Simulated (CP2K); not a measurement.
# Dimethylsilane: C 1s absorption

The C K edge of one free molecule of dimethylsilane (C₂H₈Si), computed by linear-response time-dependent DFT in CP2K (PBE with 45 % exact exchange, aug-pc-1 basis) at a relaxed geometry; the core level is corrected by the GW2X method. Each line is drawn as a Gaussian of 0.6 eV full width. The dashed line marks the ionisation threshold.

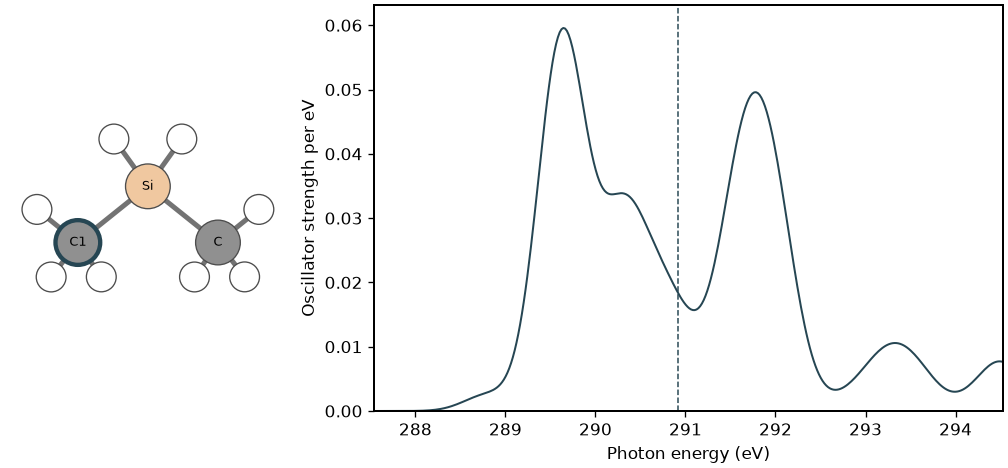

The first maximum lies at 289.6 eV, 1.3 eV below the threshold at 290.9 eV. C1 stands for two atoms with the same bonds; the curves are for one atom. Against measured spectra such C 1s lines come out up to 2.5 eV too high, by how much varies from molecule to molecule. Vibrations aren't included. Past the threshold the finite basis replaces the continuum by separate lines, which shouldn't be read one by one.

Run time: 26 s on 2 threads of Intel Xeon Platinum 8259CL at 2.50GHz (Skylake/Cascade Lake), shared host (CP2K, core-level spectrum, PBEh(45%), all-electron, C2H8Si, 11 atoms, basis aug-pc-1).
